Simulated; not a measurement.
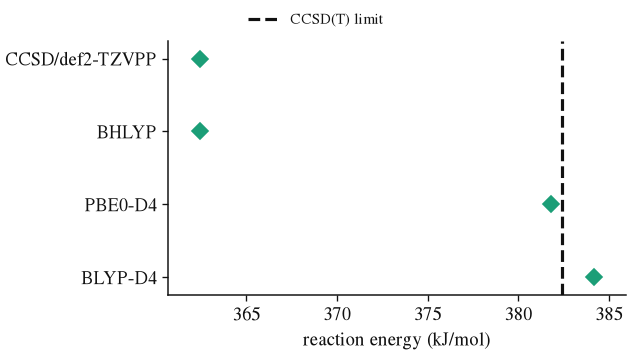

Electronic reaction energy of CH₄BrGaOS (C[O][Ga]([SH])[Br]) → CH₂ ([CH2]) [triplet] + GaH₂SOBr ([OH][Ga]([SH])[Br]) (SMILES in brackets) at several levels (functionals in def2-TZVPP unless a basis is named), isolated molecules at PBE0-D4 triple-zeta geometries, minima by their frequencies, no zero-point or thermal terms. The line is frozen-core CCSD(T) at the basis limit (MP2 extrapolated from triple and quadruple zeta, plus CCSD(T) less MP2 in a smaller set). No dispersion term is added to BHLYP. The distance of CCSD/def2-TZVPP to the limit includes basis error. The limit lies 9.0 kJ/mol from CCSD(T)/def2-TZVPP, so the line itself is uncertain by a part of that.

Question: What do zero-point energy and temperature add?

Answer: Zero-point change −29.0 kJ/mol; at 298.15 K and 1 bar the CCSD(T) limit plus thermal terms gives an enthalpy of reaction of 359.0 and a free energy of 313.6 kJ/mol (harmonic PBE0-D4 modes, ideal gas).

Question: Give the values.

Answer:
```csv
level,kJ/mol,less CCSD(T) limit
CCSD/def2-TZVPP,362.4,−20.0
BHLYP,362.5,−20.0
PBE0-D4,381.8,−0.6
BLYP-D4,384.2,1.8
CCSD(T) limit,382.4,0.0
```

Known limits of this run: no scalar relativity up to krypton; outer-core shells are correlated without core-valence functions, which makes the correlated values less sure; one conformer of each flexible molecule; other spin states of the triplet species weren't compared here.
